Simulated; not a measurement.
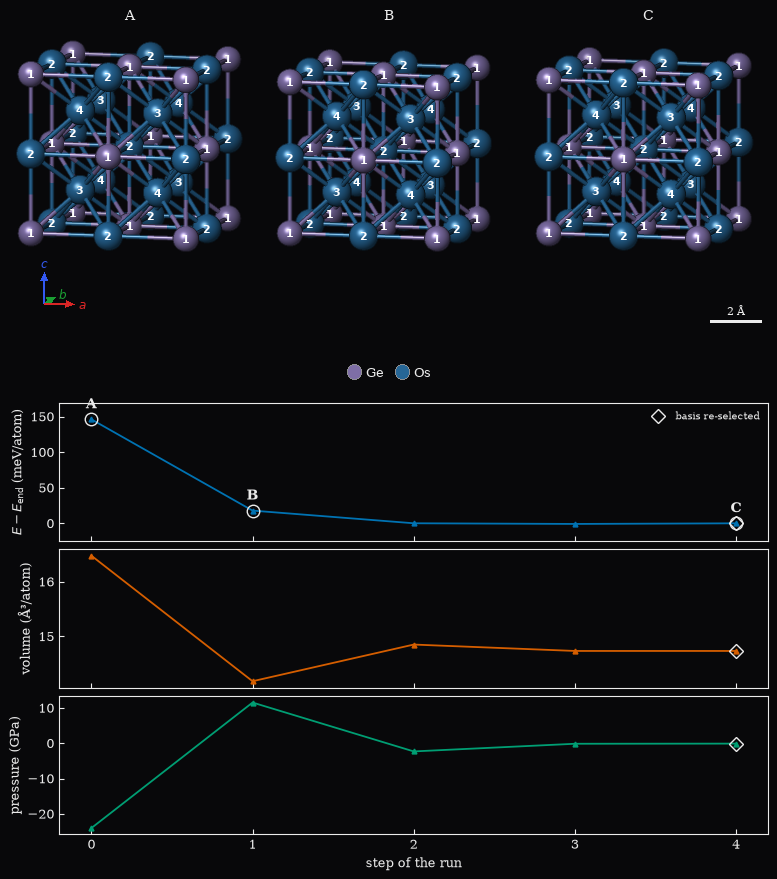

Frames of a relaxation of a crystal of GeOs₃ (built on the BiF3 (D0_3)_225 type) (coarse preliminary run), marked on the history of the run. A ball-and-stick model of the conventional cell (4 times the calculation's cell), seen slightly off an axis. Lengths and directions refer to the drawn axes.

Case: BiF3 (D0_3) type (Fm-3m, No. 225).

Computed with DFT PBE, scalar-relativistic, plane waves, PAW.

Input file:
```yaml
crystal:
  lattice:
    - [0.0, 3.2058254847, 3.2058254847]
    - [3.2058254847, 0.0, 3.2058254847]
    - [3.2058254847, 3.2058254847, 0.0]
  atoms:
    - { symbol: Ge, position: [0.0, 0.0, 0.0] }
    - { symbol: Os, position: [0.5, 0.5, 0.5] }
    - { symbol: Os, position: [0.25, 0.25, 0.25] }
    - { symbol: Os, position: [0.75, 0.75, 0.75] }
basis:
  ecutwfc: 420
kpoints:
  mp_grid: { grid: [6, 6, 6] }
hamiltonian:
  xc: pbe
scf:
  occupations: { method: gaussian, width: 0.1 }
  lower_state_search: "off"
output:
  forces: true
  stress: true
  eigenvalues: true
relax:
  adjacent_minimum: "off"
  f_tol: 0.04
  max_steps: 70
  cell: { stress_tol: 0.4 }
```

Command:
```bash
dft run input.yaml --threads 1 --pin off --max-ram 2560MiB --backend cpu --events-out ev --progress --plain --runs-dir out
```

Q: Describe the path.

A: Over 3 accepted moves (4 points after the start) the energy falls by 146 meV per atom. All forces vanish by symmetry, so only the cell relaxes. The pressure goes from −24.03 to −0.11 GPa. At 1 point the geometry stayed and the basis and grid were re-selected for the new cell (energy shift of 0.9 meV per atom at most each time). The atoms keep their places relative to the cell (all moves are under 0.005 Å). Cell: a = b = c 6.412 → 6.177 Å (−3.7 %). Volume −10.6 %. Some distances before and after: Ge1–Os2 3.206 → 3.089 Å, Ge1–Os3 2.776 → 2.675 Å, Os2–Os3 2.776 → 2.675 Å. The space group stays Fm-3m (No. 225). Cost: 5.6 s on 1 thread of Intel(R) Xeon(R) 6975P-C (Granite Rapids), on a shared host, peak memory 0.39 GiB. From step 0 to 1: volume −13.9 %, energy −128 meV per atom. From step 1 to 4: volume +3.9 %, energy −17.9 meV per atom.

```csv
step,"E − E(0), meV/atom","pressure, GPa","volume, Å³/atom",note
0,0.00,-24.03,16.474,
1,-128.21,11.52,14.180,
2,-146.00,-2.32,14.850,
3,-146.96,-0.15,14.733,
4,-146.07,-0.11,14.733,"same geometry, new basis"
```
